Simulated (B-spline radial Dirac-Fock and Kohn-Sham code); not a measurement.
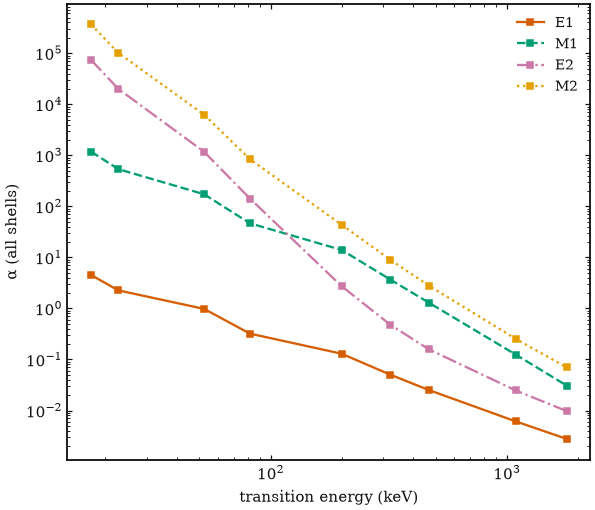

Total internal conversion coefficients against transition energy, at the marked points and joined by straight lines (also across edges). The total sums all shells and leaves out internal pair formation. System: hassium (Z = 108). The calculation used a Dirac–Hartree–Slater potential of the neutral atom, no hole, surface-current nucleus (a radial B-spline solver).

### How do the multipoles rank at 321 keV?

M2 (9.02), M1 (3.68), E2 (0.480), E1 (0.0504).

Cost: 9 timed runs behind this took 0.4 to 7.7 s of wall time each (median 1.5 s), on one thread of AMD EPYC 9R45 (Zen 5). The hosts were shared, so the times are rough.
